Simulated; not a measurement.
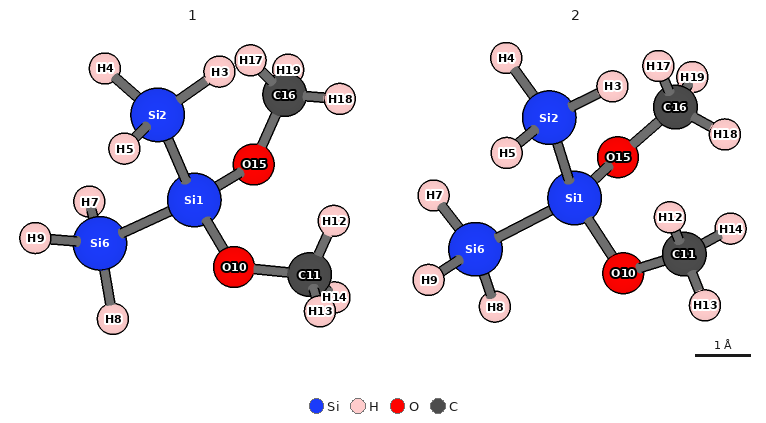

Two geometries of C₂H₁₂O₂Si₃, drawn at one scale. One is the start of a relaxation, the other its converged end. The picture is a ball-and-stick view, seen at a tilt.

Theory: RKS PBE/STO-3G. Settings: no spin polarisation; force threshold 0.02 eV/Å; at most 40 steps.

Which one is relaxed?

Structure 2 is the relaxed one. The run prepares the start of a later molecular dynamics calculation, from a guessed geometry. Over 22 accepted moves (26 points after the start) the energy falls by 77.8 kJ/mol. The largest force component goes from 2.5 to 0.0018 eV/Å. The line search rejected the trial steps at points 10, 11, 24, 25 of the run, counted from 0. The forces were under the threshold at step 12 (counted from 0), but the run went on from there. H14 moves most after the best rigid fit: 1.41 Å. Largest moves by element: H 1.41 Å, O 0.61 Å, C 0.44 Å, Si 0.21 Å. Among the contacts that change: Si1–Si2 2.220 → 2.295 Å, Si1–O10 1.679 → 1.751 Å, Si1–Si6 2.220 → 2.272 Å, O10–C11 1.420 → 1.467 Å. Among the angles between lasting bonds that change: Si1–O15–C16 125.0° → 113.3°, Si6–Si1–O10 109.5° → 102.6°, Si1–Si2–H3 109.5° → 114.9°. Among other motions, groups turn about Si1–O10 by about 50°, Si1–O15 by about 35°, O15–C16 by about 30°. Cost: 3 min on 1 thread of AMD EPYC 7R43 64-Core Processor (Zen 3) (shared host), peak memory 0.16 GiB.

Limits of the set-up: STO-3G is a minimal basis, so the numbers are rough.
